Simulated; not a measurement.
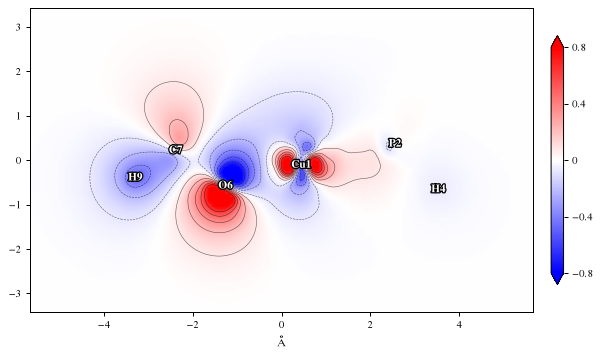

The picture shows: CH₆CuOP (Cu(PH3)(OMe)). The HOMO−1 on the plane of atoms Cu1, O6 and C7 (values in Å⁻³ᐟ²; the overall sign is arbitrary).

Geometry: PBE0-D4/def2-SVP.

Computed with an electronic-structure code, RKS PBE0-D4/def2-TZVP.

```xyz
10

Cu    0.0216   -0.4859    0.2458
P     0.0526   -0.6262    2.3885
H     1.0008    0.1414    3.1153
H     0.2920   -1.8754    3.0209
H    -1.0984   -0.2533    3.1325
O     0.0019   -0.4445   -1.5351
C    -0.0543    0.6338   -2.3784
H    -0.9771    1.2532   -2.2738
H    -0.0364    0.3093   -3.4428
H     0.7973    1.3478   -2.2729
```

Question: Describe this orbital and give its energy.

Answer: Its weight (Hirshfeld) is mainly on O6 (about 50 %), Cu1 (about 25 %), C7 (about 10 %) and H9 (about 10 %). Its energy is −5.92 eV.

The PBE0-D4/def2-TZVP single point behind this (10 atoms in its input) took 6 s (wall time) on 4 threads of AMD EPYC 7571. The host was shared with other jobs. The program was a development build.
